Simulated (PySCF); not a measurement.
# Excited-state calculation of C4H12Si

- system: C4H12Si
- method: TDA HSE06/IGLO-II, vertical, gas phase, core orbitals frozen in the response (PySCF 2.14.0)

Some settings of this run were made unusual or wrong on purpose. The geometry comes from this level: GFN2-xTB.

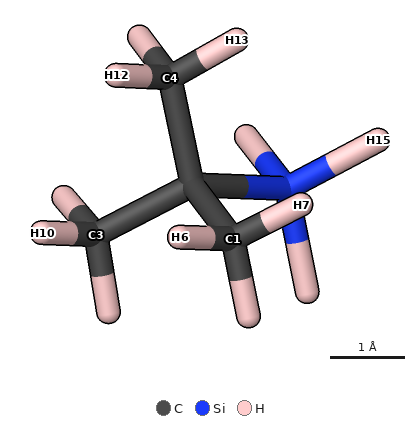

*The input geometry (stick view, seen at a tilt; atoms are numbered from 1 in the order of the input).*

Input:
```
{"job": {"kind": "uv", "xc": "HSE06", "basis": "IGLO-II", "nstates": 3, "ntriplets": 5, "tda": true, "scf": {"level_shift": 0.9, "max_cycle": 52}}, "charge": 0, "multiplicity": 1}
C     -0.525659    -0.841714     1.206027
C     -0.082896    -0.034245    -0.015144
C     -0.069833    -0.956610    -1.235211
C     -1.096089     1.085641    -0.257040
Si     1.661835     0.703661     0.278361
H     -1.517496    -1.264983     1.043797
H     -0.568000    -0.213192     2.093680
H      0.163142    -1.661805     1.400259
H      0.224046    -0.413206    -2.131335
H     -1.061580    -1.377102    -1.405070
H      0.625798    -1.781396    -1.091877
H     -2.090464     0.670531    -0.424640
H     -1.150033     1.753749     0.600387
H     -0.824907     1.673896    -1.131706
H      1.622776     1.584042     1.447984
H      2.613084    -0.384735     0.512995
H      2.069276     1.469498    -0.901375
```

The first line tells a small driver script what to run in PySCF; the rest is the geometry in Å.

Launched with:
```bash
OMP_NUM_THREADS=1 python <driver script> task.json out
```

Output:
```
final grid: 121224 points
cycle   1  E = -448.8069979936  dE =  1.043e-01  |g| = 4.232e-01  |ddm| = 2.777e+00
cycle   2  E = -448.8563666136  dE = -4.937e-02  |g| = 1.492e-01  |ddm| = 2.552e-01
cycle   3  E = -448.8641258179  dE = -7.759e-03  |g| = 7.543e-02  |ddm| = 1.413e-01
cycle   4  E = -448.8663733233  dE = -2.248e-03  |g| = 3.942e-02  |ddm| = 8.145e-02
cycle   5  E = -448.8671123251  dE = -7.390e-04  |g| = 2.171e-02  |ddm| = 5.148e-02
cycle   6  E = -448.8673584212  dE = -2.461e-04  |g| = 1.312e-02  |ddm| = 3.374e-02
cycle   7  E = -448.8674539476  dE = -9.553e-05  |g| = 8.381e-03  |ddm| = 2.239e-02
cycle   8  E = -448.8674943376  dE = -4.039e-05  |g| = 5.486e-03  |ddm| = 1.494e-02
cycle   9  E = -448.8675125643  dE = -1.823e-05  |g| = 3.630e-03  |ddm| = 1.010e-02
cycle  10  E = -448.8675208369  dE = -8.273e-06  |g| = 2.516e-03  |ddm| = 6.973e-03
cycle  11  E = -448.8675248204  dE = -3.983e-06  |g| = 1.761e-03  |ddm| = 4.728e-03
cycle  12  E = -448.8675267861  dE = -1.966e-06  |g| = 1.250e-03  |ddm| = 3.293e-03
cycle  13  E = -448.8675277623  dE = -9.763e-07  |g| = 8.919e-04  |ddm| = 2.307e-03
cycle  14  E = -448.8675282739  dE = -5.115e-07  |g| = 6.478e-04  |ddm| = 1.626e-03
cycle  15  E = -448.8675285470  dE = -2.731e-07  |g| = 4.683e-04  |ddm| = 1.157e-03
cycle  16  E = -448.8675286861  dE = -1.391e-07  |g| = 3.466e-04  |ddm| = 8.279e-04
cycle  17  E = -448.8675287606  dE = -7.449e-08  |g| = 2.536e-04  |ddm| = 5.976e-04
cycle  18  E = -448.8675288003  dE = -3.974e-08  |g| = 1.885e-04  |ddm| = 4.335e-04
cycle  19  E = -448.8675288219  dE = -2.160e-08  |g| = 1.390e-04  |ddm| = 3.148e-04
cycle  20  E = -448.8675288336  dE = -1.165e-08  |g| = 1.040e-04  |ddm| = 2.302e-04
cycle  21  E = -448.8675288400  dE = -6.414e-09  |g| = 7.740e-05  |ddm| = 1.691e-04
cycle  22  E = -448.8675288435  dE = -3.519e-09  |g| = 5.773e-05  |ddm| = 1.246e-04
cycle  23  E = -448.8675288455  dE = -1.943e-09  |g| = 4.316e-05  |ddm| = 9.200e-05
cycle  24  E = -448.8675288465  dE = -1.075e-09  |g| = 3.235e-05  |ddm| = 6.815e-05
cycle  25  E = -448.8675288471  dE = -5.973e-10  |g| = 2.425e-05  |ddm| = 5.062e-05
level shift removed, Fock matrix diagonalised once more
converged SCF energy = -448.8675288471

Static polarisability (au): isotropic 74.317, principal 71.724 71.732 79.496

Singlet excitations
state   eV       nm        f      main configurations
  1   7.5445    164.3   0.00593   H->L 0.98
  2   8.2961    149.4   0.01603   H->L+2 0.94
  3   8.2999    149.4   0.01611   H->L+3 0.93

Triplet excitations (Tamm-Dancoff, eV): 6.9669 7.8571 7.8607 7.9389 8.3052
```

Outcome:

```tsv
quantity	value
outcome	converged
total energy	−448.867529 hartree
HOMO	−7.51 eV
LUMO	0.46 eV
dipole moment	0.57 D
mean polarisability	74.32 a.u.
lowest singlet excitation	7.54 eV
hardware	1 CPU thread, shared host
wall time	57 s
peak memory	0.82 GiB
```

Diagnosis:

Some settings of this run were drawn to be unusual or wrong. It converged; results that depend on the unusual settings are not reference values.

Hardware used: one thread of Intel Xeon Platinum 8488C. The machine was shared with other jobs.
